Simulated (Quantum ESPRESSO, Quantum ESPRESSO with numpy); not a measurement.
# Na3SF (invented, antiperovskite type): band edges, effective masses and transport, part 5 of 5

Wanted: the gap, valleys, effective masses and constant-relaxation-time transport of Na3SF (invented, antiperovskite type).

Quantum ESPRESSO 7.5; DFT PBEsol, scalar-relativistic, plane waves, GBRV ultrasoft pseudopotentials.

So far, gap on the ground-state mesh (eV): step 2 (a first look on a coarse mesh) 1.97; step 3 (relaxing cell and atoms, occupations fixed, SCF threshold …) 2.64. The relaxed cell has a = 5.143 Å (conventional setting).

### Step 7. Effective masses

The curvature is taken from levels at small steps around each extremum, in 13 directions and at two step lengths.

File bands.in:

```
&control
  verbosity = 'high'
   calculation = 'bands'
   prefix = 'x'
   outdir = './tmp'
   pseudo_dir = './pseudo'
/
&system
  nbnd = 31
   ibrav = 0
   nat = 5
   ntyp = 3
   ecutwfc = 45.0
   ecutrho = 270.0
   occupations = 'fixed'
/
&electrons
  diago_full_acc = .true.
  diago_thr_init = 1.0d-9
   conv_thr = 1.0d-12
   mixing_beta = 0.7
   electron_maxstep = 100
/
ATOMIC_SPECIES
 F      18.9984  F.upf
 S      32.0600  S.upf
 Na     22.9898  Na.upf
CELL_PARAMETERS angstrom
     5.143499775    0.000000000    0.000000000
     0.000000000    5.143499775    0.000000000
     0.000000000    0.000000000    5.143499775
ATOMIC_POSITIONS crystal
 F      0.000000000   0.000000000   0.000000000
 S      0.500000000   0.500000000   0.500000000
 Na     0.500000000   0.500000000   0.000000000
 Na     0.500000000   0.000000000   0.500000000
 Na     0.000000000   0.500000000   0.500000000
K_POINTS crystal
 106
   0.000000000  0.000000000  0.000000000 1
   0.006548907  0.000000000  0.000000000 1
   0.000000000  0.006548907  0.000000000 1
   0.000000000  0.000000000  0.006548907 1
   0.004630777  0.004630777  0.000000000 1
   0.004630777 -0.004630777  0.000000000 1
   0.004630777  0.000000000  0.004630777 1
   0.004630777  0.000000000 -0.004630777 1
      [... 98 more points cut here ...]
```

Run with:

```sh
$ OMP_NUM_THREADS=1 mpirun -n 4 pw.x -nk 4 -in bands.in > bands.out
```

Log:

```text
[banner, memory and clock lines left out]
Program PWSCF v.7.5

     Atomic positions and unit cell read from directory:
     ./tmp/x.save/

     Message from routine setup:
     using ibrav=0 with symmetry is DISCOURAGED, use correct ibrav instead

     G-vector sticks info

     bravais-lattice index     =            0
     lattice parameter (alat)  =       9.7198  a.u.
     unit-cell volume          =     918.2750 (a.u.)^3
     number of atoms/cell      =            5
     number of atomic types    =            3
     number of electrons       =        40.00
     number of Kohn-Sham states=           31
     kinetic-energy cutoff     =      45.0000  Ry
     charge density cutoff     =     270.0000  Ry
     Exchange-correlation= SLA  PW   PSX  PSC
                           (   1   4  10   8   0   0   0)

     celldm(1)=   9.719806  celldm(2)=   0.000000  celldm(3)=   0.000000
     celldm(4)=   0.000000  celldm(5)=   0.000000  celldm(6)=   0.000000

     crystal axes: (cart. coord. in units of alat)
               a(1) = (   1.000000   0.000000   0.000000 )
               a(2) = (   0.000000   1.000000   0.000000 )
               a(3) = (   0.000000   0.000000   1.000000 )

     reciprocal axes: (cart. coord. in units 2 pi/alat)
               b(1) = (  1.000000  0.000000  0.000000 )
               b(2) = (  0.000000  1.000000  0.000000 )
               b(3) = (  0.000000  0.000000  1.000000 )

     PseudoPot. # 1 for F  read from file:
     ./pseudo/F.upf
     Pseudo is Ultrasoft, Zval =  7.0
     Using radial grid of  799 points,  4 beta functions with:
                l(1) =   0
                l(2) =   0
                l(3) =   1
                l(4) =   1
     Q(r) pseudized with  8 coefficients,  rinner =    0.950   0.950   0.950

     PseudoPot. # 2 for S  read from file:
     ./pseudo/S.upf
     Pseudo is Ultrasoft + core correction, Zval =  6.0
     Using radial grid of  907 points,  6 beta functions with:
                l(1) =   0
                l(2) =   0
                l(3) =   1
                l(4) =   1
                l(5) =   2
                l(6) =   2
     Q(r) pseudized with  8 coefficients,  rinner =    1.300   1.300   1.300
                                                       1.300   1.300

     PseudoPot. # 3 for Na read from file:
     ./pseudo/Na.upf
     Pseudo is Ultrasoft, Zval =  9.0
     Using radial grid of  819 points,  5 beta functions with:
                l(1) =   0
                l(2) =   0
                l(3) =   1
                l(4) =   1
                l(5) =   2
     Q(r) pseudized with  8 coefficients,  rinner =    1.250   1.250   1.250
                                                       1.250   1.250

     atomic species   valence    mass     pseudopotential
     F                 7.00    18.99840     F ( 1.00)
     S                 6.00    32.06000     S ( 1.00)
     Na                9.00    22.98980     Na( 1.00)

     48 Sym. Ops., with inversion, found

   Cartesian axes

     site n.     atom                  positions (alat units)
         1        F      tau(   1) = (   0.0000000   0.0000000   0.0000000  )
         2        S      tau(   2) = (   0.5000000   0.5000000   0.5000000  )
         3        Na     tau(   3) = (   0.5000000   0.5000000   0.0000000  )
         4        Na     tau(   4) = (   0.5000000   0.0000000   0.5000000  )
         5        Na     tau(   5) = (   0.0000000   0.5000000   0.5000000  )

   Crystallographic axes

     site n.     atom                  positions (cryst. coord.)
         1        F      tau(   1) = (  0.0000000  0.0000000  0.0000000  )
         2        S      tau(   2) = (  0.5000000  0.5000000  0.5000000  )
         3        Na     tau(   3) = (  0.5000000  0.5000000  0.0000000  )
         4        Na     tau(   4) = (  0.5000000  0.0000000  0.5000000  )
         5        Na     tau(   5) = (  0.0000000  0.5000000  0.5000000  )

     number of k points=   106
                       cart. coord. in units 2pi/alat
        k(    1) = (   0.0000000   0.0000000   0.0000000), wk =   0.0188679
        k(    2) = (   0.0065489   0.0000000   0.0000000), wk =   0.0188679
        k(    3) = (   0.0000000   0.0065489   0.0000000), wk =   0.0188679
        k(    4) = (   0.0000000   0.0000000   0.0065489), wk =   0.0188679
        k(    5) = (   0.0046308   0.0046308   0.0000000), wk =   0.0188679
        k(    6) = (   0.0046308  -0.0046308   0.0000000), wk =   0.0188679
        [...]

                       cryst. coord.
        k(    1) = (   0.0000000   0.0000000   0.0000000), wk =   0.0188679
        k(    2) = (   0.0065489   0.0000000   0.0000000), wk =   0.0188679
        k(    3) = (   0.0000000   0.0065489   0.0000000), wk =   0.0188679
        k(    4) = (   0.0000000   0.0000000   0.0065489), wk =   0.0188679
        k(    5) = (   0.0046308   0.0046308   0.0000000), wk =   0.0188679
        k(    6) = (   0.0046308  -0.0046308   0.0000000), wk =   0.0188679
        [...]

     Dense  grid:    68891 G-vectors     FFT dimensions: (  54,  54,  54)

     Smooth grid:    37529 G-vectors     FFT dimensions: (  45,  45,  45)

     Dynamical RAM for                 wfc:       2.21 MB

     Dynamical RAM for     wfc (w. buffer):       2.21 MB

     Dynamical RAM for           str. fact:       3.15 MB

     Dynamical RAM for           local pot:       0.00 MB

     Dynamical RAM for          nlocal pot:       4.64 MB

     Dynamical RAM for                qrad:       3.96 MB

     Dynamical RAM for          rho,v,vnew:       6.76 MB

     Dynamical RAM for           G-vectors:       4.23 MB

     Dynamical RAM for          h,s,v(r/c):       0.18 MB

     Dynamical RAM for          <psi|beta>:       0.03 MB

     Dynamical RAM for                 psi:       4.43 MB

     Dynamical RAM for                hpsi:       4.43 MB

     Dynamical RAM for                spsi:       4.43 MB

     Dynamical RAM for      wfcinit/wfcrot:       4.45 MB

     Dynamical RAM for           addusdens:      50.46 MB

     The potential is recalculated from file :
     ./tmp/x.save/charge-density

     Starting wfcs are   23 randomized atomic wfcs +    8 random wfcs

     Band Structure Calculation
     Davidson diagonalization with overlap

     Computing kpt #:     1  of    27 on this pool

     Computing kpt #:     2  of    27 on this pool

     Computing kpt #:     3  of    27 on this pool

     Computing kpt #:     4  of    27 on this pool

     Computing kpt #:     5  of    27 on this pool

     Computing kpt #:     6  of    27 on this pool

     Computing kpt #:     7  of    27 on this pool
     c_bands:  2 eigenvalues not converged

     Computing kpt #:     8  of    27 on this pool

     Computing kpt #:     9  of    27 on this pool

     Computing kpt #:    10  of    27 on this pool

     Computing kpt #:    11  of    27 on this pool

     Computing kpt #:    12  of    27 on this pool

     Computing kpt #:    13  of    27 on this pool

     Computing kpt #:    14  of    27 on this pool

     Computing kpt #:    15  of    27 on this pool

     Computing kpt #:    16  of    27 on this pool

[...]
Computing kpt #:    20  of    27 on this pool

     Computing kpt #:    21  of    27 on this pool

     Computing kpt #:    22  of    27 on this pool

     Computing kpt #:    23  of    27 on this pool

     Computing kpt #:    24  of    27 on this pool

     Computing kpt #:    25  of    27 on this pool

     Computing kpt #:    26  of    27 on this pool

     Computing kpt #:    27  of    27 on this pool

     ethr =  1.00E-09,  avg # of iterations = 64.1

     End of band structure calculation

          k = 0.0000 0.0000 0.0000 (  4697 PWs)   bands (ev):

   -50.4049 -50.4018 -50.4018 -22.5273 -22.5273 -22.5273 -22.5172 -22.5172
   -22.5172 -22.4531 -22.4531 -22.4531 -18.8319 -10.3191  -0.8717  -0.8717
    -0.8717  -0.4093  -0.4093  -0.4093   2.2281   5.8432   5.8432   8.4435
     8.4435   8.4435   8.4712   8.4712   8.4712  10.9970  10.9970

          k = 0.0065 0.0000 0.0000 (  4697 PWs)   bands (ev):

   -50.4049 -50.4018 -50.4018 -22.5273 -22.5273 -22.5273 -22.5172 -22.5172
   -22.5172 -22.4531 -22.4531 -22.4531 -18.8319 -10.3191  -0.8719  -0.8717
    -0.8717  -0.4096  -0.4093  -0.4093   2.2287   5.8432   5.8434   8.4254
     8.4254   8.4436   8.4709   8.4890   8.4890  10.9879  10.9979

          k = 0.0000 0.0065 0.0000 (  4697 PWs)   bands (ev):

   -50.4049 -50.4018 -50.4018 -22.5273 -22.5273 -22.5273 -22.5172 -22.5172
   -22.5172 -22.4531 -22.4531 -22.4531 -18.8319 -10.3191  -0.8719  -0.8717
    -0.8717  -0.4096  -0.4093  -0.4093   2.2287   5.8432   5.8434   8.4254
     8.4254   8.4436   8.4709   8.4890   8.4890  10.9879  10.9979

          k = 0.0000 0.0000 0.0065 (  4697 PWs)   bands (ev):

   -50.4049 -50.4018 -50.4018 -22.5273 -22.5273 -22.5273 -22.5172 -22.5172
   -22.5172 -22.4531 -22.4531 -22.4531 -18.8319 -10.3191  -0.8719  -0.8717
    -0.8717  -0.4096  -0.4093  -0.4093   2.2287   5.8432   5.8434   8.4254
     8.4254   8.4436   8.4709   8.4890   8.4890  10.9879  10.9979

     [... levels at further points cut ...]
          k = 0.0142-0.0142-0.0142 (  4701 PWs)   bands (ev):

   -50.4049 -50.4018 -50.4018 -22.5273 -22.5272 -22.5272 -22.5172 -22.5172
   -22.5172 -22.4532 -22.4530 -22.4530 -18.8319 -10.3186  -0.8726  -0.8726
    -0.8705  -0.4136  -0.4098  -0.4098   2.2358   5.8448   5.8448   8.3313
     8.3912   8.3912   8.5205   8.5205   8.5783  10.9497  10.9497

     XML data file, pseudopotentials, collected wavefunctions
```

The job ended after 48 s (4 MPI ranks of Arm Neoverse V2, shared host; peak memory 0.11 GiB).

Numbers from this step:

```yaml
gap: 2.637 eV
least_direct_gap_at_the_extrema: 2.637 eV
```

Principal masses from central differences at 0.008 and 0.03 1/Å; none where several bands meet, where no mass tensor could be fitted or where the gap at the point is too small for a parabola; 0.04 and 0.08 1/Å away from Γ, extrapolated to zero step, since the plane-wave count jumps with k. Band extrema:

| band | point | k1 | k2 | k3 | valleys in the zone | degeneracy | E - E_VBM (eV) | direct gap there (eV) | m1 (m_e) | m2 (m_e) | m3 (m_e) | DOS mass of one valley (m_e) | conductivity mass (m_e) | non-parabolicity (1/eV) |
| --- | --- | --- | --- | --- | --- | --- | --- | --- | --- | --- | --- | --- | --- | --- |
| conduction | Γ | 0 | 0 | 0 | 1 | 1 | 2.637 | 2.637 | 0.443 | 0.443 | 0.443 | 0.443 | 0.443 | - |
| valence | Γ | 0 | 0 | 0 | 1 | 3 | 0 | 2.637 | - | - | - | - | - | - |

Cartesian directions of the cell. Directional masses, by row:

| band | point | branch from the edge | offset from the edge (eV) | m along 100 (m_e) | m along 010 (m_e) | m along 001 (m_e) | m along 110 (m_e) | m along 101 (m_e) | m along 011 (m_e) | m along 111 (m_e) |
| --- | --- | --- | --- | --- | --- | --- | --- | --- | --- | --- |
| conduction | Γ | 1 | 0 | 0.443 | 0.443 | 0.443 | 0.443 | 0.443 | 0.443 | 0.443 |
| valence | Γ | 1 | 0 | 5.48 | 5.48 | 5.48 | 8.09 | 8.09 | 8.09 | 6.98 |
| valence | Γ | 2 | 0 | 5.48 | 5.48 | 5.48 | 5.49 | 5.49 | 5.49 | 6.98 |
| valence | Γ | 3 | 0 | 0.844 | 0.844 | 0.844 | 0.803 | 0.803 | 0.803 | 0.791 |

The band alignment (eV, zero at the valence-band maximum):

|  | energy (eV) |
| --- | --- |
| conduction Γ | 2.64 |
| valence Γ | 0.00 |
| valence Γ | 0.00 |
| valence Γ | 0.00 |

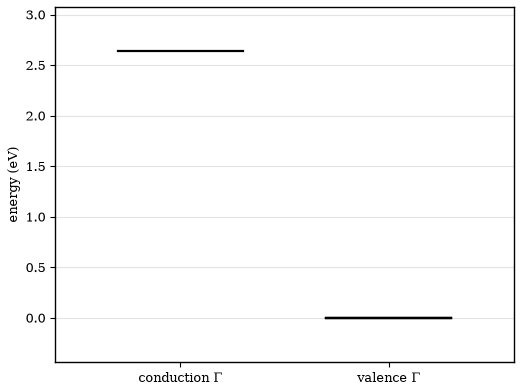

Band alignment.

The refined gap is 2.637 eV, within a few meV of the value on the ground-state mesh. The valence top is threefold here, which spin–orbit coupling would split.

### Step 8. Boltzmann transport at constant relaxation time

Boltzmann transport with one relaxation time: doping only moves the chemical potential, and τ drops out of the Seebeck and Hall coefficients.

This step: DFT PBEsol, scalar-relativistic, plane waves, GBRV ultrasoft pseudopotentials (Quantum ESPRESSO with numpy post-processing).

Numbers from this step:

| Item | Value |
| --- | --- |
| hole density-of-states mass at 300 K | 14.2 m_e, all valleys |
| electron density-of-states mass at 300 K | 0.432 m_e, all valleys; rough where light |
| gap used | 2.637 eV |

Rigid bands, constant relaxation time; rows that the mesh does not resolve are left out; x, y and z agree. Transport, by row, the first 40 of 48 rows:

| T (K) | doping (cm^-3, + holes) | mu - E_VBM (eV) | S x (uV/K) | sigma/tau x (1/(Ω m s)) | kappa_e/tau x (W/(m K s)) | S² sigma/tau x (W/(m K² s)) | R_H, B along z (cm³/C) | Lorenz number (1e-8 V²/K²) | conductivity mass (m_e) | minority/majority carriers | mean S with tau ~ 1/DOS (uV/K) |
| --- | --- | --- | --- | --- | --- | --- | --- | --- | --- | --- | --- |
| 300 | -1.00e21 | 3.322 | -15.2 | 4.59e19 | 3.34e14 | 1.06e10 | -0.00624 | 2.43 | 0.614 | 2.10e-56 | -6 |
| 300 | -3.00e20 | 2.969 | -33.1 | 1.58e19 | 1.13e14 | 1.73e10 | -0.0208 | 2.39 | 0.535 | 6.00e-50 | -19.5 |
| 300 | -1.00e20 | 2.803 | -64.2 | 5.61e18 | 3.87e13 | 2.32e10 | -0.0624 | 2.3 | 0.502 | 1.10e-46 | -37.7 |
| 300 | -3.00e19 | 2.708 | -122.8 | 1.78e18 | 1.12e13 | 2.68e10 | -0.208 | 2.1 | 0.475 | 1.40e-44 | -85 |
| 300 | -1.00e19 | 2.658 | -197.9 | 6.09e17 | 3.61e12 | 2.39e10 | -0.627 | 1.97 | 0.463 | 3.00e-43 | -152.8 |
| 300 | -3.00e18 | 2.619 | -293.4 | 1.85e17 | 1.06e12 | 1.59e10 | -2.09 | 1.91 | 0.456 | 4.60e-42 | -244.2 |
| 300 | -1.00e18 | 2.588 | -385.5 | 6.20e16 | 3.50e11 | 9.22e9 | -6.26 | 1.88 | 0.454 | 4.50e-41 | -335 |
| 300 | -1.00e17 | 2.527 | -582.8 | 6.21e15 | 3.49e10 | 2.11e9 | -62.6 | 1.87 | 0.453 | 4.70e-39 | -531.6 |
| 300 | 1.00e17 | 0.2457 | 1041 | 3.65e14 | 1.81e9 | 3.95e8 | 86.6 | 1.66 | 7.72 | 4.70e-39 | 964.2 |
| 300 | 1.00e18 | 0.1862 | 842.5 | 3.65e15 | 1.81e10 | 2.59e9 | 8.66 | 1.66 | 7.72 | 4.70e-41 | 765.8 |
| 300 | 3.00e18 | 0.1578 | 747.9 | 1.09e16 | 5.44e10 | 6.12e9 | 2.89 | 1.66 | 7.72 | 5.20e-42 | 671.2 |
| 300 | 1.00e19 | 0.1266 | 644.2 | 3.65e16 | 1.81e11 | 1.51e10 | 0.865 | 1.66 | 7.73 | 4.70e-43 | 567.5 |
| 300 | 3.00e19 | 0.0981 | 549.7 | 1.09e17 | 5.43e11 | 3.30e10 | 0.288 | 1.66 | 7.73 | 5.20e-44 | 473.1 |
| 300 | 1.00e20 | 0.0666 | 446.6 | 3.63e17 | 1.80e12 | 7.25e10 | 0.0861 | 1.66 | 7.76 | 4.60e-45 | 370.2 |
| 300 | 3.00e20 | 0.0372 | 353.6 | 1.08e18 | 5.37e12 | 1.35e11 | 0.0284 | 1.65 | 7.82 | 5.00e-46 | 278 |
| 300 | 1.00e21 | 0.0027 | 255.4 | 3.51e18 | 1.73e13 | 2.29e11 | 0.00816 | 1.65 | 8.03 | 3.90e-47 | 182.6 |
| 600 | -1.00e21 | 3.318 | -30.4 | 4.56e19 | 6.52e14 | 4.21e10 | -0.00625 | 2.38 | 0.618 | 6.50e-28 | -11.6 |
| 600 | -3.00e20 | 2.962 | -64.8 | 1.57e19 | 2.13e14 | 6.58e10 | -0.0208 | 2.27 | 0.54 | 2.10e-24 | -39.3 |
| 600 | -1.00e20 | 2.789 | -118.4 | 5.53e18 | 7.01e13 | 7.75e10 | -0.0625 | 2.11 | 0.509 | 1.80e-22 | -79.3 |
| 600 | -3.00e19 | 2.678 | -199.6 | 1.72e18 | 2.04e13 | 6.85e10 | -0.209 | 1.97 | 0.491 | 5.10e-21 | -151.7 |
| 600 | -1.00e19 | 2.606 | -286.2 | 5.82e17 | 6.68e12 | 4.77e10 | -0.626 | 1.91 | 0.484 | 6.20e-20 | -234.8 |
| 600 | -3.00e18 | 2.538 | -387 | 1.76e17 | 1.99e12 | 2.63e10 | -2.09 | 1.89 | 0.481 | 7.70e-19 | -334 |
| 600 | -1.00e18 | 2.48 | -480.7 | 5.87e16 | 6.62e11 | 1.36e10 | -6.27 | 1.88 | 0.48 | 7.10e-18 | -427.3 |
| 600 | -1.00e17 | 2.36 | -678.8 | 5.87e15 | 6.61e10 | 2.70e9 | -62.7 | 1.88 | 0.48 | 7.20e-16 | -625.1 |
| 600 | 1.00e17 | 0.5573 | 1117 | 2.69e14 | 1.81e9 | 3.35e8 | 68 | 1.12 | 10.5 | 7.20e-16 | - |
| 600 | 1.00e18 | 0.4382 | 918.3 | 2.69e15 | 1.81e10 | 2.27e9 | 6.8 | 1.12 | 10.5 | 7.20e-18 | 888.2 |
| 600 | 3.00e18 | 0.3814 | 823.7 | 8.06e15 | 5.44e10 | 5.47e9 | 2.27 | 1.12 | 10.5 | 8.00e-19 | 793.5 |
| 600 | 1.00e19 | 0.3191 | 719.9 | 2.69e16 | 1.81e11 | 1.39e10 | 0.68 | 1.12 | 10.5 | 7.20e-20 | 689.8 |
| 600 | 3.00e19 | 0.2623 | 625.3 | 8.06e16 | 5.44e11 | 3.15e10 | 0.226 | 1.12 | 10.5 | 8.00e-21 | 595.2 |
| 600 | 1.00e20 | 0.1998 | 521.6 | 2.68e17 | 1.81e12 | 7.30e10 | 0.0677 | 1.13 | 10.5 | 7.20e-22 | 491.9 |
| 600 | 3.00e20 | 0.1424 | 427.1 | 8.01e17 | 5.42e12 | 1.46e11 | 0.0224 | 1.13 | 10.6 | 7.90e-23 | 398.4 |
| 600 | 1.00e21 | 0.0781 | 324.1 | 2.63e18 | 1.79e13 | 2.77e11 | 0.00655 | 1.13 | 10.7 | 6.80e-24 | 298.5 |
| 900 | -1.00e21 | 3.311 | -45.4 | 4.52e19 | 9.42e14 | 9.30e10 | -0.00627 | 2.32 | 0.624 | 2.60e-18 | -18.2 |
| 900 | -3.00e20 | 2.95 | -93.5 | 1.54e19 | 2.99e14 | 1.35e11 | -0.0209 | 2.15 | 0.547 | 9.00e-16 | -58.8 |
| 900 | -1.00e20 | 2.764 | -160.2 | 5.42e18 | 9.78e13 | 1.39e11 | -0.0626 | 2 | 0.52 | 2.90e-14 | -115 |
| 900 | -3.00e19 | 2.631 | -250.5 | 1.67e18 | 2.88e13 | 1.05e11 | -0.209 | 1.91 | 0.506 | 5.50e-13 | -199.1 |
| 900 | -1.00e19 | 2.534 | -340.7 | 5.62e17 | 9.52e12 | 6.52e10 | -0.627 | 1.88 | 0.501 | 5.70e-12 | -287.1 |
| 900 | -3.00e18 | 2.436 | -442.9 | 1.69e17 | 2.85e12 | 3.32e10 | -2.09 | 1.87 | 0.5 | 6.70e-11 | -388.4 |
| 900 | -1.00e18 | 2.35 | -537 | 5.64e16 | 9.48e11 | 1.63e10 | -6.27 | 1.87 | 0.499 | 6.20e-10 | -482.3 |
| 900 | -1.00e17 | 2.171 | -735.3 | 5.65e15 | 9.48e10 | 3.05e9 | -62.7 | 1.87 | 0.499 | 6.20e-8 | -680.4 |

Mean of the diagonal. The Seebeck coefficient by p-type doping:

| p-type doping (cm^-3) | 300 K (μV/K) | 600 K (μV/K) | 900 K (μV/K) |
| --- | --- | --- | --- |
| 1.0e17 | 1041 | 1117 | 1148 |
| 1.0e18 | 842 | 918 | 950 |
| 3.0e18 | 748 | 824 | 855 |
| 1.0e19 | 644 | 720 | 752 |
| 3.0e19 | 550 | 625 | 657 |
| 1.0e20 | 447 | 522 | 553 |
| 3.0e20 | 354 | 427 | 458 |
| 1.0e21 | 255 | 324 | 355 |

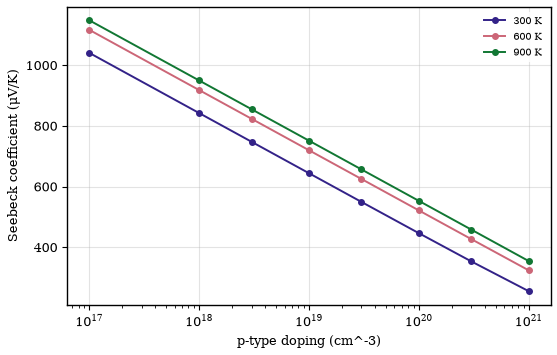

Seebeck coefficient against p-type doping.

The density of states has structure finer than the step of the table below, so its rows give means over 0.25 eV, whole bins alone (the curve runs from -1.5 to 4.12 eV). Peaks (eV: height): -0.920: 14.3, -0.140: 35.0, -0.100: 34.1.

Density of states against energy, zero at the valence-band maximum; means over each step:

| energy (eV) | density of states (states/eV/cell) |
| --- | --- |
| -1.25 | 0 |
| -1.00 | 4.72 |
| -0.75 | 8.19 |
| -0.50 | 7.34 |
| -0.25 | 18.6 |
| 0.00 | 9.17 |
| 0.25 | 0 |
| 0.50 | 0 |
| 0.75 | 0 |
| 1.00 | 0 |
| 1.25 | 0 |
| 1.50 | 0 |
| 1.75 | 0 |
| 2.00 | 0 |
| 2.25 | 0 |
| 2.50 | 1.0e-4 |
| 2.75 | 0.0941 |
| 3.00 | 0.211 |
| 3.25 | 0.313 |
| 3.50 | 0.429 |
| 3.75 | 0.574 |

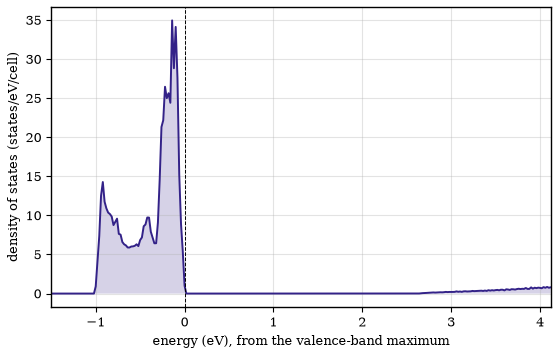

Density of states, plotted against energy.

Settings: bands on 10×10×10 points, 416 star functions (5 a point), sums on 70×70×70; no shift of the gap.

The thermal density-of-states mass of electrons, 0.43 mₑ, agrees with 0.44 mₑ from the curvature and the valley count.

### Step 9. Summary of results

```yaml
gap: 2.637 eV, direct
valence_band_maximum: Γ
conduction_band_minimum: Γ
electron_masses_m: 0.443, 0.443, 0.443
hole_masses_along_100_from_the_top_branch_down_m: 5.48, 5.48, 0.844
hole_masses_along_111_from_the_top_branch_down_m: 6.98, 6.98, 0.791
seebeck_coefficient_at_300_k_n_type_1e19_cm_minus3_x_y_z: -198, -198, -198 µV/K
seebeck_coefficient_at_300_k_p_type_1e19_cm_minus3_x_y_z: 644, 644, 644 µV/K
```

What this shows: Na3SF (invented, antiperovskite type) has a direct gap of 2.64 eV at this level, from Γ to Γ, with conductivity masses of 0.44 mₑ (from the curvature) for electrons and 7.7 mₑ (thermal average) for holes. The conduction valley is nearly isotropic. The valence top is 3-fold degenerate, so holes have several branches whose masses depend on direction. At 1e20 cm⁻³ and 300 K the power factor over τ is larger for holes, by a factor of 3.1; equal relaxation times are assumed, which favours heavy bands. Between 1e17 and 1e18 cm⁻³ the Seebeck coefficient of holes falls by 198 µV/K, the (k/e) ln 10 = 198 µV/K a decade of a non-degenerate gas. Holes this heavy tend to trap themselves as small polarons, for which band transport fails. Semilocal functionals usually give gaps that are too small, and light masses that are too light along with them. The structure was built on a prototype and is not known to exist; its stability against other structures was not tested. A zone-centre mode is imaginary: this structure is unstable and would distort. Without spin–orbit coupling the valence top is threefold; the coupling would split off one band and change the heavy-hole masses.

[Launcher and loader lines and one remark on files are left out of these logs.]

[Logs are printed without paths, hosts, clocks, repeated set-up lines and the standing remarks that a program may print on its own settings, such as how far it seeks lower states.]

[Hosts, paths, dates, database ids (printed as entryN), source tags and the programs' standing remarks are cut or masked in the printed files.]
